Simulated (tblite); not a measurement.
# Geometry relaxation of PH$_{2}$F

The run: geometry relaxation of PH$_{2}$F (phosphinous fluoride(8ci,9ci)). Method and program: GFN2-xTB geometry optimisation, gas phase (tblite 0.8.0).

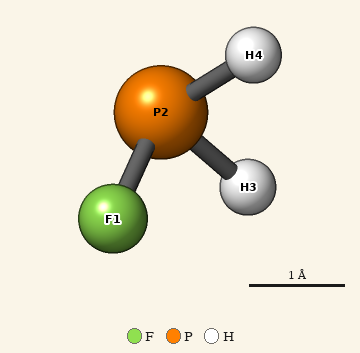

Fig. 1: The structure as given in the input (ball-and-stick view, seen at a tilt; atoms are numbered from 1 in the order of the input).

Input file
```
{"job": {"kind": "relax", "xc": "GFN2-xTB", "basis": "xTB"}, "charge": 0, "multiplicity": 1}
F      1.361300    -0.167600     0.056400
P     -0.145600    -0.009700     0.524600
H     -0.720400    -0.944400    -0.355000
H     -0.485000     1.126400    -0.248900
```

The first line tells a small driver script what to run in tblite; the rest is the geometry in Å.

Run on 1 CPU thread, shared host.

Command:
```bash
OMP_NUM_THREADS=1 python <driver script> task.json out
```

What the program printed
```
step      E/eV     max force
  0    -225.70091    1.831
  1    -225.74692    0.645
  2    -225.75871    0.338
  3    -225.76618    0.380
  4    -225.77181    0.264
  5    -225.77411    0.125
  6    -225.77440    0.023
  7    -225.77442    0.015
  8    -225.77443    0.012
  9    -225.77445    0.015
 10    -225.77446    0.013
 11    -225.77446    0.005
```

Trajectory as extended XYZ (Å, eV, eV/Å), 12 frames, from step=0 to step=11
```
4
Properties=species:S:1:pos:R:3:forces:R:3 step=0 energy=-225.70091
F     1.3613   -0.1676    0.0564    0.9290  -0.0590  -0.6890
P    -0.1456   -0.0097    0.5246   -1.3720   0.2030   1.1950
H    -0.7204   -0.9444   -0.3550    0.2090   0.1520  -0.2850
H    -0.4850    1.1264   -0.2489    0.2340  -0.2960  -0.2220
4
Properties=species:S:1:pos:R:3:forces:R:3 step=1 energy=-225.74692
F     1.3746   -0.1684    0.0466   -0.0440   0.0390  -0.2680
P    -0.1652   -0.0068    0.5417   -0.3180   0.0430   0.5590
H    -0.7174   -0.9422   -0.3590    0.1820   0.1950  -0.1510
H    -0.4817    1.1222   -0.2521    0.1800  -0.2770  -0.1410
4
Properties=species:S:1:pos:R:3:forces:R:3 step=2 energy=-225.75871
F     1.3750   -0.1677    0.0401   -0.3200   0.0640  -0.0870
P    -0.1738   -0.0056    0.5549    0.0220  -0.0210   0.1920
H    -0.7134   -0.9380   -0.3625    0.1570   0.2110  -0.0400
H    -0.4777    1.1161   -0.2553    0.1400  -0.2540  -0.0640
4
Properties=species:S:1:pos:R:3:forces:R:3 step=3 energy=-225.76618
F     1.3693   -0.1660    0.0341   -0.3740   0.0630   0.0250
P    -0.1792   -0.0052    0.5670    0.1680  -0.0480  -0.0670
H    -0.7076   -0.9310   -0.3654    0.1130   0.1870   0.0410
H    -0.4723    1.1071   -0.2585    0.0930  -0.2020   0.0010
4
Properties=species:S:1:pos:R:3:forces:R:3 step=4 energy=-225.77181
F     1.3588   -0.1635    0.0292   -0.2510   0.0420   0.0710
P    -0.1819   -0.0056    0.5763    0.1650  -0.0450  -0.1820
H    -0.7007   -0.9217   -0.3671    0.0490   0.1160   0.0740
H    -0.4660    1.0956   -0.2612    0.0370  -0.1130   0.0370
4
Properties=species:S:1:pos:R:3:forces:R:3 step=5 energy=-225.77411
F     1.3504   -0.1617    0.0276   -0.0600   0.0150   0.0410
P    -0.1814   -0.0065    0.5783    0.0600  -0.0200  -0.1080
H    -0.6965   -0.9153   -0.3668   -0.0020   0.0400   0.0420
H    -0.4623    1.0882   -0.2620    0.0020  -0.0350   0.0250
4
Properties=species:S:1:pos:R:3:forces:R:3 step=6 energy=-225.77440
F     1.3488   -0.1613    0.0282    0.0110   0.0060   0.0090
P    -0.1803   -0.0069    0.5765    0.0050  -0.0060  -0.0220
H    -0.6963   -0.9141   -0.3660   -0.0130   0.0120   0.0090
H    -0.4620    1.0871   -0.2616   -0.0030  -0.0120   0.0050
4
Properties=species:S:1:pos:R:3:forces:R:3 step=7 energy=-225.77442
F     1.3491   -0.1613    0.0286    0.0130   0.0060   0.0030
P    -0.1800   -0.0070    0.5758    0.0000  -0.0030   0.0000
H    -0.6967   -0.9142   -0.3658   -0.0120   0.0080  -0.0010
H    -0.4622    1.0872   -0.2614   -0.0010  -0.0100  -0.0020
4
Properties=species:S:1:pos:R:3:forces:R:3 step=8 energy=-225.77443
F     1.3495   -0.1611    0.0288    0.0100   0.0050   0.0010
P    -0.1799   -0.0071    0.5755    0.0010  -0.0020   0.0080
H    -0.6970   -0.9140   -0.3657   -0.0100   0.0050  -0.0050
H    -0.4623    1.0870   -0.2614   -0.0010  -0.0080  -0.0040
4
Properties=species:S:1:pos:R:3:forces:R:3 step=9 energy=-225.77445
F     1.3501   -0.1608    0.0290    0.0020   0.0040   0.0000
P    -0.1797   -0.0073    0.5753    0.0050  -0.0010   0.0140
H    -0.6978   -0.9136   -0.3657   -0.0070   0.0000  -0.0080
H    -0.4624    1.0865   -0.2615    0.0000  -0.0030  -0.0060
4
Properties=species:S:1:pos:R:3:forces:R:3 step=10 energy=-225.77446
F     1.3506   -0.1604    0.0292   -0.0030   0.0020   0.0000
P    -0.1795   -0.0075    0.5755    0.0060   0.0000   0.0110
H    -0.6984   -0.9131   -0.3659   -0.0030  -0.0020  -0.0060
H    -0.4624    1.0858   -0.2617    0.0000   0.0000  -0.0050
4
Properties=species:S:1:pos:R:3:forces:R:3 step=11 energy=-225.77446
F     1.3507   -0.1602    0.0292   -0.0030   0.0010   0.0000
P    -0.1793   -0.0076    0.5758    0.0030   0.0000   0.0040
H    -0.6987   -0.9128   -0.3660   -0.0010  -0.0020  -0.0020
H    -0.4624    1.0854   -0.2618    0.0000   0.0010  -0.0020
```

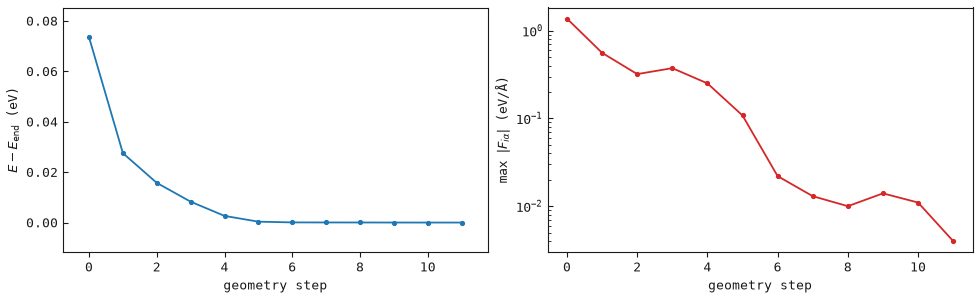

Fig. 2: Progress of the relaxation, step by step (steps are counted from 0).

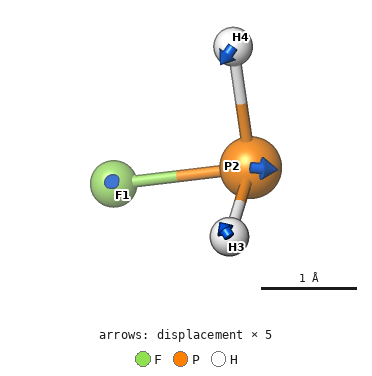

Fig. 3: The starting structure with the displacements as blue arrows, magnified 5 times (ball-and-stick view, seen at a tilt). The two geometries are laid on each other by the best rigid fit. After 11 geometry steps the energy has fallen by 0.074 eV. The largest force component goes from 1.4 to 0.004 eV/Å. The largest move after the best rigid fit is that of P2, 0.061 Å. Largest moves by element: P 0.061 Å, H 0.048 Å, F 0.031 Å. Among the contacts that change: F1–P2 1.586 → 1.632 Å, P2–H4 1.416 → 1.406 Å. Among the angles that change: F1–P2–H3 97.9° → 93.5°, H3–P2–H4 95.4° → 91.6°. (Atoms are counted from 1 in the order of the input.)

Results in brief

| quantity | value |
| --- | --- |
| outcome | converged |
| total energy | −225.7745 eV |
| peak memory | 0.18 GiB |

The GFN2-xTB geometry optimisation behind this (4 atoms in its input) took 0.04 s (wall time) on one thread of Arm Neoverse N1. The machine was shared with other jobs.
